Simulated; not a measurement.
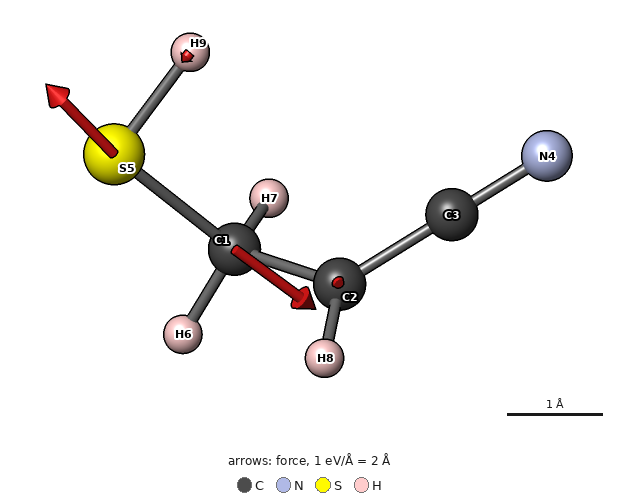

Starting geometry of C3H4NS (multiplicity 2) with the computed forces as red arrows. The picture is a ball-and-stick view, seen at a tilt.

The run prepares an end point of a later path (reaction) calculation, from a guessed geometry.

The calculation used UKS B3LYP-D4/cc-pVDZ. Settings: collinear spin; force threshold 0.03 eV/Å; at most 50 steps.

### Is this structure relaxed? If not, where do the atoms go?

It isn't relaxed: the largest force vector, on C1, is 0.60 eV/Å. The final displacements have little in common with the starting forces (cosine between the two patterns 0.28). Over 3 geometry steps the energy falls by 0.28 kcal/mol. The largest force component goes from 0.48 to 0.023 eV/Å. The largest move after the best rigid fit is that of H8, 0.056 Å. By element the largest moves are H 0.056 Å, N 0.049 Å, S 0.034 Å, C 0.022 Å. Some distances before and after: C1–S5 1.830 → 1.870 Å, C1–C2 1.490 → 1.485 Å. Cost: 16 s on 2 threads of Intel(R) Xeon(R) CPU @ 2.60GHz (Ice Lake), on a shared host, peak memory 0.28 GiB.
